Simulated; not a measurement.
System: NiI, space group P6_3/mmc, 4 atoms in the cell, a structure borrowed from another compound.

```cif
data_structure
_symmetry_space_group_name_H-M 'P 1'
_symmetry_Int_Tables_number 1
_cell_length_a 4.1988
_cell_length_b 4.1988
_cell_length_c 5.6893
_cell_angle_alpha 90.000
_cell_angle_beta 90.000
_cell_angle_gamma 60.000
_cell_volume 86.86
loop_
_atom_site_label
_atom_site_type_symbol
_atom_site_fract_x
_atom_site_fract_y
_atom_site_fract_z
_atom_site_occupancy
I1 I 0.33330 0.33340 0.25000 1
I2 I 0.66660 0.66670 0.75000 1
Ni1 Ni 0.00000 0.00000 0.00000 1
Ni2 Ni 0.00000 0.00000 0.50000 1
```

DFT with PBE, PAW plane waves, no spin polarisation, 9×9×6 k mesh, Fermi-Dirac smearing of 0.1 eV.

Predict the main features of the band structure and density of states. The path is Γ–M–K–Γ–A–L–H–A.

A metal: 2 bands cross the Fermi level along this path. The last band that the electron count would fill rises to 0.53 eV above the Fermi level at H, leaving holes there, and the next band dips to 0.56 eV below it at K, holding electrons: an overlap of 1.09 eV. At Γ the nearest levels lie 0.08 eV below and 0.47 eV above the Fermi level. The density of states at the Fermi level is about 5.3 per eV and cell (mean within 0.25 eV), or 1.3 per atom.

The run has no spin polarisation, so a magnetic state may lie lower. The structure was built from a prototype or by substitution, so it need not be a known phase.

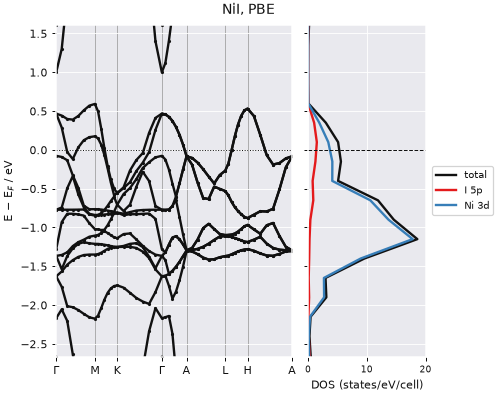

Band structure and density of states. Energies are counted from the Fermi level. The path runs straight from each named point to the next. The partial curves are projected on Löwdin-orthogonalised atomic shells.

The run behind this (4 atoms in its input) took 27 s (wall time) on one thread (processor not recorded). The program was a development build.
